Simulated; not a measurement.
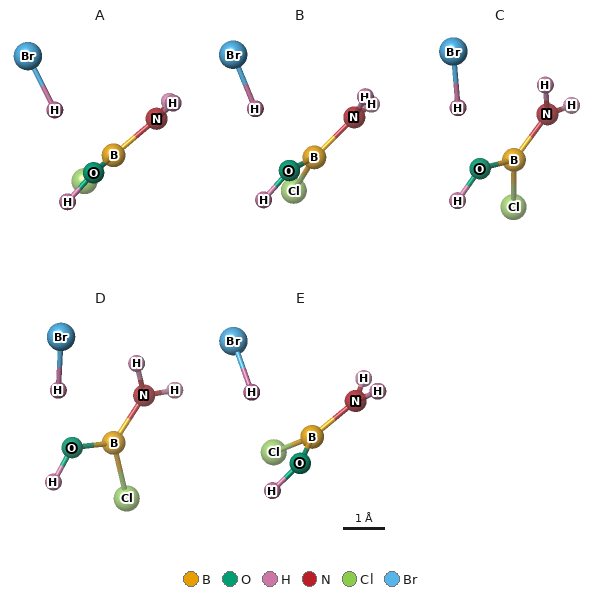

5 geometries from one relaxation of BNH4OBrCl, in shuffled order. A ball-and-stick model, seen at a tilt.

The run was meant to prepare an end point of a later path (reaction) calculation, from a guessed geometry; whether the relaxed structure still is that end point isn't judged here.

Computed with an electronic-structure code, RKS PBE-D4/def2-SVP. (no spin polarisation; force threshold 0.03 eV/Å; at most 50 steps)

### Order the frames from highest to lowest energy.

E, A, B, C, D. They are steps 0, 4, 8, 12, 19, at +5.56 kcal/mol, +2.20 kcal/mol, +1.20 kcal/mol, +0.40 kcal/mol relative to the last. The Cl atom moves most after the best rigid fit: 1.75 Å. By element the largest moves are Cl 1.75 Å, Br 1.52 Å, H 1.29 Å, O 0.92 Å, N 0.36 Å, B 0.24 Å. Near-neighbour distances that change, for instance: Br–H 1.506 → 1.466 Å, B–O 1.398 → 1.388 Å. Bond angles that change, for instance: B–O–H 110.6° → 113.1°. Over 18 accepted moves (19 points after the start) the energy falls by 5.56 kcal/mol. The largest force component goes from 0.95 to 0.026 eV/Å. The line search rejected the trial step at point 5 of the run, counted from 0. Cost: 31 s on 4 threads of Arm Neoverse V1, with other jobs on the host, peak memory 0.18 GiB.

Limits of the set-up: the start holds two separate molecules, 2.2 Å apart at their closest, whose relative position is a soft coordinate.
